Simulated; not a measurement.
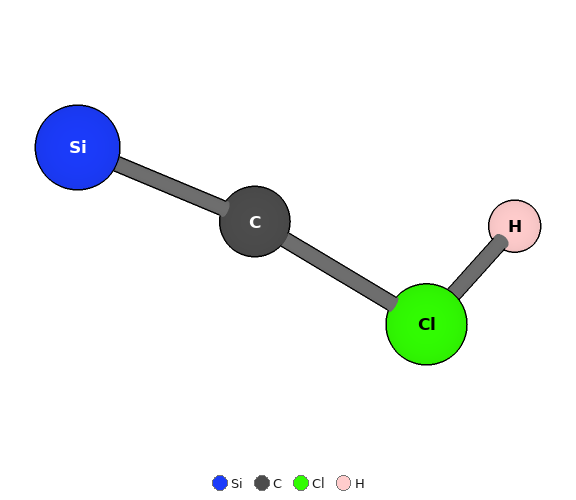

The geometry was computed by an optimisation with PBE0-D4/def2-TZVP. No frequency run is at hand to confirm it as a minimum. Method: RKS PBE0-D4/def2-TZVPP.

What does the calculation give?

The species is CHClSi.
- HOMO energy (Kohn–Sham orbital): −5.80 eV
- LUMO energy (Kohn–Sham orbital): −1.62 eV
- HOMO–LUMO gap: 4.18 eV

The PBE0-D4/def2-TZVPP run behind this (4 atoms in its input) took 1.5 s on 2 threads of Arm Neoverse V1. The host was shared with other jobs. The program was a development build.
